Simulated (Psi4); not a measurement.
# Excited-state calculation of AuF (part 1 of 3)

- system: AuF
- method: EOM-CCSD/def2-SV(P), RHF, core potentials def2 (Psi4 1.11)

The geometry comes from this level: PBE0-D4/def2-TZVP.

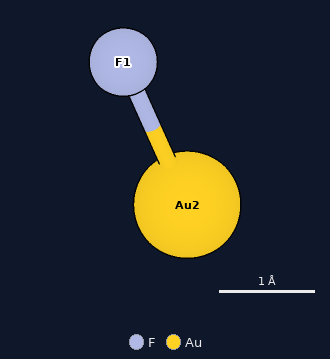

**Figure 1.** The structure (ball-and-stick view, seen at an oblique angle; atoms are numbered from 1 in the order of the input). Sticks mark near contacts. Bond lengths as drawn: Au–F 1.94 Å.

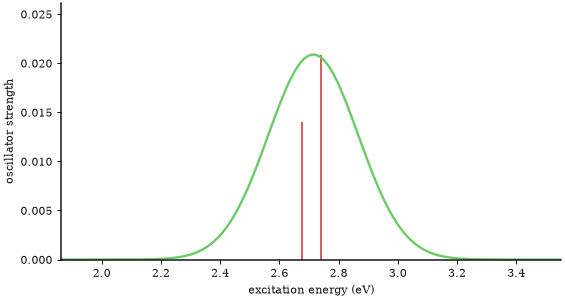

**Figure 2.** Computed excitations as sticks (degenerate states added up, dark ones marked on the axis), with a Gaussian envelope of 0.35 eV full width at half maximum, scaled to the tallest. Of the 3 states the lowest lies at 2.68 eV (f = 0.014); the strongest line is at 2.74 eV, or 452 nm (f = 0.021, summed over 2 states that lie within 0.004 eV).

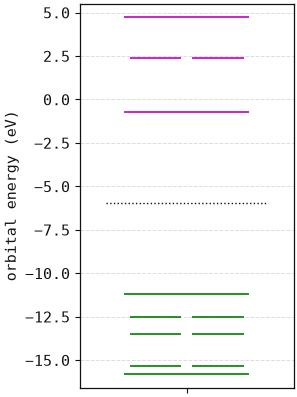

**Figure 3.** Orbital energies near the frontier (SCF reference); the dotted line parts filled from empty levels, and levels within 0.02 eV of each other stand side by side. Highest filled −11.21 eV, lowest empty −0.71 eV, 10.50 eV apart.

The input and output of the run follow.

**The input (auf.dat)**
```
memory 1600 MB

molecule system {
  F      0.839700    -0.327100     0.415300
  Au    -0.810300     0.267000    -0.411300
  units angstrom
  symmetry c1
}

set basis def2-SV(P)
set scf_type pk
set num_frozen_docc 1
set roots_per_irrep [3]

properties('eom-ccsd', properties=['oscillator_strength'])
```

Launch command:
```bash
psi4 -n 1 auf.dat auf.out
```

**The program's output**
```
Psi4 1.11 release

   => Loading Basis Set <=

    Name: DEF2-SV(P)
    Role: ORBITAL
    Keyword: BASIS

    !!!  WARNING: ECP capability is in beta. Please check occupations closely.  !!!

         ---------------------------------------------------------
                                   SCF
                              RHF Reference
                        1 Threads,   1525 MiB Core
         ---------------------------------------------------------

  ==> Geometry <==

    Molecular point group: c1
    Full point group: C_inf_v

    Geometry (in Angstrom), charge = 0, multiplicity = 1:

       Center              X                  Y                   Z               Mass
    ------------   -----------------  -----------------  -----------------  -----------------
         F           -0.000000000000     0.000000000000     1.768191614063    18.998403162730
         AU           0.000000000000    -0.000000000000    -0.170550857231   196.966568790000

  Running in c1 symmetry.

  Rotational constants: A = ************  B =      0.25884  C =      0.25884 [cm^-1]
  Rotational constants: A = ************  B =   7759.80216  C =   7759.80216 [MHz]
  Nuclear repulsion =   46.674225362259456

  Charge       = 0
  Multiplicity = 1
  Electrons    = 28
  Nalpha       = 14
  Nbeta        = 14

  ==> Algorithm <==

  SCF Algorithm Type is PK.
  DIIS enabled.
  MOM disabled.
  Fractional occupation disabled.
  Guess Type is SAD.
  Energy threshold   = 1.00e-10
  Density threshold  = 1.00e-10
  Integral threshold = 1.00e-12

  ==> Primary Basis <==

  Basis Set: DEF2-SV(P)
    Blend: DEF2-SV(P)
    Number of shells: 17
    Number of basis functions: 39
    Number of Cartesian functions: 42
    Spherical Harmonics?: true
    Max angular momentum: 2

  Core potential: DEF2-SV(P)
    Number of shells: 4
    Number of ECP primitives: 14
    Number of ECP core electrons: 60
    Max angular momentum: 3

  ==> Integral Setup <==

  Using in-core PK algorithm.
   Calculation information:
      Number of atoms:                   2
      Number of AO shells:              17
      Number of primitives:             30
      Number of atomic orbitals:        42
      Number of basis functions:        39

      Integral cutoff                 1.00e-12
      Number of threads:                 1

  Performing in-core PK
  Using 609180 doubles for integral storage.
  We computed 11465 shell quartets total.
  Whereas there are 11781 unique shell quartets.

  ==> DiskJK: Disk-Based J/K Matrices <==

    J tasked:                  Yes
    K tasked:                  Yes
    wK tasked:                  No
    Memory [MiB]:             1144
    Schwarz Cutoff:          1E-12

  Minimum eigenvalue in the overlap matrix is 1.4769383338E-02.
  Reciprocal condition number of the overlap matrix is 4.3677914290E-03.
    Using symmetric orthogonalization.

  ==> Pre-Iterations <==

  SCF Guess: Superposition of Atomic Densities via on-the-fly atomic UHF (no occupation information).

   -------------------------
    Irrep   Nso     Nmo
   -------------------------
     A         39      39
   -------------------------
    Total      39      39
   -------------------------

  ==> Iterations <==

                        Total Energy        Delta E     RMS |[F,P]|

   @RHF iter SAD:  -233.28717347727533   -2.33287e+02   0.00000e+00
   @RHF iter   1:  -233.98586317665604   -6.98690e-01   1.18916e-02 DIIS/ADIIS
   @RHF iter   2:  -234.04117969917914   -5.53165e-02   1.00503e-02 DIIS/ADIIS
   @RHF iter   3:  -234.08970338658924   -4.85237e-02   1.02211e-03 DIIS/ADIIS
   @RHF iter   4:  -234.09314648138911   -3.44309e-03   6.10305e-04 DIIS/ADIIS
   @RHF iter   5:  -234.09482267720065   -1.67620e-03   3.22432e-04 DIIS/ADIIS
   @RHF iter   6:  -234.09542749754800   -6.04820e-04   9.65313e-05 DIIS
   @RHF iter   7:  -234.09551478927418   -8.72917e-05   2.10675e-05 DIIS
   @RHF iter   8:  -234.09551709654468   -2.30727e-06   2.74977e-06 DIIS
   @RHF iter   9:  -234.09551712379294   -2.72483e-08   9.48762e-07 DIIS
   @RHF iter  10:  -234.09551712637074   -2.57779e-09   2.50687e-07 DIIS
   @RHF iter  11:  -234.09551712655156   -1.80819e-10   3.48372e-08 DIIS
   @RHF iter  12:  -234.09551712655673   -5.17275e-12   1.87546e-08 DIIS
   @RHF iter  13:  -234.09551712655966   -2.92744e-12   6.04976e-09 DIIS
   @RHF iter  14:  -234.09551712655983   -1.70530e-13   8.56119e-10 DIIS
   @RHF iter  15:  -234.09551712655968    1.42109e-13   2.45400e-10 DIIS
   @RHF iter  16:  -234.09551712655971   -2.84217e-14   7.96963e-11 DIIS
  Energy and wave function converged.

  ==> Post-Iterations <==

    Orbital Energies [Eh]
    ---------------------

    Doubly Occupied:

       1A    -26.156371     2A     -4.741232     3A     -2.786632
       4A     -2.775402     5A     -2.775402     6A     -1.391381
       7A     -0.580846     8A     -0.563464     9A     -0.563464
      10A     -0.496681    11A     -0.496681    12A     -0.459219
      13A     -0.459219    14A     -0.411859

    Virtual:

      15A     -0.026089    16A      0.087394    17A      0.087394
      18A      0.173372    19A      0.260036    20A      0.601356
      21A      0.601356    22A      0.608562    23A      0.630591
      24A      0.630591    25A      0.988885    26A      0.988885
      27A      1.128854    28A      1.648551    29A      1.660787
      30A      1.660787    31A      2.133981    32A      2.197076
      33A      3.589064    34A      3.589064    35A      3.596775
      36A      3.596775    37A      3.716226    38A     43.036870
      39A    202.670019

    Final Occupation by Irrep:
              A
    DOCC [    14 ]
    NA   [    14 ]
    NB   [    14 ]

  @RHF Final Energy:  -234.09551712655971

   => Energetics <=

    Nuclear Repulsion Energy =             46.6742253622594561
    One-Electron Energy =                -472.2237806831276430
    Two-Electron Energy =                 191.4540381943084810
    Total Energy =                       -234.0955171265597130

Computation Completed

Properties will be evaluated at   0.000000,   0.000000,   0.000000 [a0]

Properties computed using the SCF density matrix

 Multipole Moments:

 ------------------------------------------------------------------------------------
     Multipole            Electronic (a.u.)      Nuclear  (a.u.)        Total (a.u.)
 ------------------------------------------------------------------------------------

 L = 1.  Multiply by 2.5417464519 to convert [e a0] to [Debye]
 Dipole X            :         -0.0000000           -0.0000000           -0.0000000
 Dipole Y            :         -0.0000000            0.0000000           -0.0000000
 Dipole Z            :        -26.2694626           23.9489872           -2.3204754
 Magnitude           :                                                    2.3204754

 ------------------------------------------------------------------------------------

	total time  =          2 seconds =       0.03 minutes
 MINTS: Wrapper to libmints.

   Calculation information:
      Number of threads:                 1
      Number of atoms:                   2
      Number of AO shells:              17
      Number of SO shells:              17
      Number of primitives:             30
      Number of atomic orbitals:        42
      Number of basis functions:        39

      Number of irreps:                  1
      Integral cutoff                 1.00e-12
      Number of functions per irrep: [  39 ]

 OEINTS: Overlap, kinetic, potential, dipole, and quadrupole integrals
         stored in file 35.

      Computing two-electron integrals...done
      Computed 66229 non-zero two-electron integrals.
        Stored in file 33.

	Wfn Parameters:
	--------------------
	Wavefunction         = EOM_CCSD
	Number of irreps     = 1
	Number of MOs        = 39
	Number of active MOs = 38
	AO-Basis             = NONE
	Semicanonical        = false
	Reference            = RHF
	Print Level          = 1

	IRREP	# MOs	# FZDC	# DOCC	# SOCC	# VIRT	# FZVR
	-----	-----	------	------	------	------	------
	 A	   39	    1	    13	    0	    25	    0
	Transforming integrals...
	IWL integrals will be deleted.
	(OO|OO)...
	Presorting SO-basis two-electron integrals.
	Sorting File: SO Ints (nn|nn) nbuckets = 1
	Constructing frozen core operators
	Starting first half-transformation.
	Sorting half-transformed integrals.
	First half integral transformation complete.
	Starting second half-transformation.
	Two-electron integral transformation complete.
	(OO|OV)...
	Starting second half-transformation.
	Two-electron integral transformation complete.
	(OO|VV)...
	Starting second half-transformation.
	Two-electron integral transformation complete.
	(OV|OO)...
	Starting first half-transformation.
	Sorting half-transformed integrals.
	First half integral transformation complete.
	Starting second half-transformation.
	Two-electron integral transformation complete.
	(OV|OV)...
	Starting second half-transformation.
	Two-electron integral transformation complete.
	(OV|VV)...
	Starting second half-transformation.
	Two-electron integral transformation complete.
	(VV|OO)...
	Starting first half-transformation.
	Sorting half-transformed integrals.
	First half integral transformation complete.
	Starting second half-transformation.
	Two-electron integral transformation complete.
	(VV|OV)...
	Starting second half-transformation.
	Two-electron integral transformation complete.
	(VV|VV)...
	Starting second half-transformation.
	Two-electron integral transformation complete.
	Frozen core energy     =    -85.81978903929651

	Size of irrep 0 of <ab|cd> integrals:      0.391 (MW) /      3.125 (MB)
	Total:                                     0.391 (MW) /      3.125 (MB)

	Size of irrep 0 of <ia|bc> integrals:      0.203 (MW) /      1.625 (MB)
	Total:                                     0.203 (MW) /      1.625 (MB)

	Size of irrep 0 of tijab amplitudes:       0.106 (MW) /      0.845 (MB)
	Total:                                     0.106 (MW) /      0.845 (MB)

	Nuclear Rep. energy          =     46.67422536225946
	SCF energy                   =   -234.09551712655971
	One-electron energy          =   -352.89694423591573
	Two-electron energy          =    157.94699078639371
	Reference energy             =   -234.09551712655906

	total time  =          0 seconds =       0.00 minutes
            **************************
            *                        *
            *        CCENERGY        *
            *                        *
            **************************

    Nuclear Rep. energy (wfn)     =   46.674225362259456
    SCF energy          (wfn)     = -234.095517126559713
    Reference energy    (file100) = -234.095517126559059

    Input parameters:
    -----------------
    Wave function   =     EOM_CCSD
    Reference wfn   =     RHF
    Brueckner       =     No
    Memory (Mbytes) =     1600.0
    Maxiter         =     50
    R_Convergence   =     1.0e-07
    E_Convergence   =     1.0e-08
    Restart         =     Yes
    DIIS            =     Yes
    AO Basis        =     NONE
    ABCD            =     NEW
    Cache Level     =     2
    Cache Type      =     LOW
    Print Level     =     1
    Num. of threads =     1
    # Amps to Print =     10
    Print MP2 Amps? =     No
    Analyze T2 Amps =     No
    Print Pair Ener =     No
    Local CC        =     No
    SCS-MP2         =     False
    SCSN-MP2        =     False
    SCS-CCSD        =     False

MP2 correlation energy -0.3058993852366917
                Solving CC Amplitude Equations
                ------------------------------
  Iter             Energy              RMS        T1Diag      D1Diag    New D1Diag    D2Diag
  ----     ---------------------    ---------   ----------  ----------  ----------   --------
     0        -0.305899385236692    0.000e+00    0.000000    0.000000    0.000000    0.125272
     1        -0.294708783884243    9.656e-02    0.017002    0.064686    0.064686    0.120775
     2        -0.305546333820758    4.589e-02    0.016201    0.065407    0.065407    0.137865
     3        -0.309708307184922    2.775e-02    0.021250    0.091508    0.091508    0.147350
     4        -0.310499325400674    1.459e-02    0.025484    0.114028    0.114028    0.154650
     5        -0.310265807218085    8.217e-03    0.027963    0.128932    0.128932    0.157407
     6        -0.310302518593485    4.988e-03    0.029841    0.140093    0.140093    0.158647
     7        -0.310426413780121    2.454e-03    0.030880    0.146295    0.146295    0.158902
     8        -0.310438700448587    9.078e-04    0.031047    0.147381    0.147381    0.158764
     9        -0.310443060976348    3.328e-04    0.031050    0.147432    0.147432    0.158693
    10        -0.310444405188574    1.510e-04    0.031091    0.147667    0.147667    0.158697
    11        -0.310439985246904    6.479e-05    0.031086    0.147629    0.147629    0.158682
    12        -0.310440237077487    2.640e-05    0.031087    0.147636    0.147636    0.158672
    13        -0.310439114291189    1.216e-05    0.031089    0.147643    0.147643    0.158666
    14        -0.310438961906120    4.203e-06    0.031089    0.147641    0.147641    0.158664
    15        -0.310438953327076    1.910e-06    0.031088    0.147640    0.147640    0.158663
    16        -0.310438911888771    9.762e-07    0.031088    0.147638    0.147638    0.158663
    17        -0.310438918039470    4.562e-07    0.031088    0.147637    0.147637    0.158662
    18        -0.310438918943367    1.788e-07    0.031088    0.147637    0.147637    0.158662
    19        -0.310438919663042    6.311e-08    0.031088    0.147637    0.147637    0.158662

    Iterations converged.

    Largest TIA Amplitudes:
             12   0         0.1374513983
             12   3         0.0374602469
             12   4         0.0345881248
             10   1        -0.0287538936
             11   2         0.0287538936
              8   5         0.0175239786
              9   6         0.0175239785
              6   8        -0.0141287957
              7   9         0.0141287957
              6   1        -0.0118808386
```

Run time: the Psi4 run behind this (2 atoms in its input) needed 12 s of wall time on one thread of Intel Xeon Platinum 8375C (Ice Lake). The host was shared with other jobs, which can slow a run.
